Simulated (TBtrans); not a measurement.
# Eigenchannels: CO in line between two Bi chains

The transmission of CO in line between two Bi chains is taken apart here into eigenchannels, independent ways through the junction (PBE in SIESTA and TBtrans, DZP basis). They are numbered by size at each energy, so that one number can stand for different waves at different energies. The atoms stand where they were built, without relaxation. Spin–orbit coupling is left out, which changes the bands of Bi strongly. Both spins are treated alike.

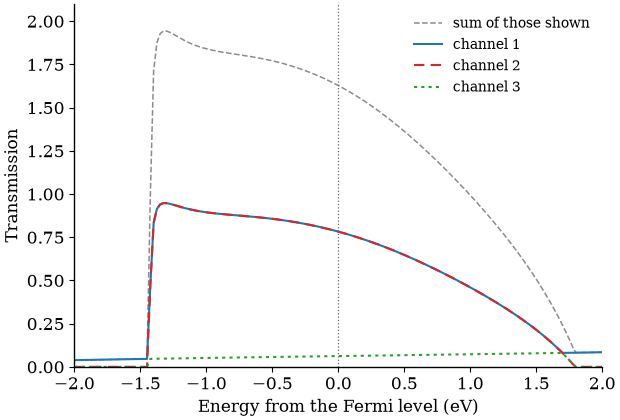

At the Fermi level channel 1, channel 2 and channel 3 pass 0.78, 0.78 and 0.06 of an electron wave for each spin. In this window channel 2 passes more than a tenth only between −1.43 and 1.65 eV. The leads are straight, evenly spaced chains, which a free chain of such atoms needn't be.

Unless a measurement is named, the values are calculated.

Measured cost: 3.7 s on 2 MPI ranks of Arm Neoverse N1, shared host (TBtrans, transmission, PBE, Bi10CO, 12 atoms, k-mesh 1×1×2, basis DZP, transverse mesh 1×1). The earlier runs whose files it reads are not counted.
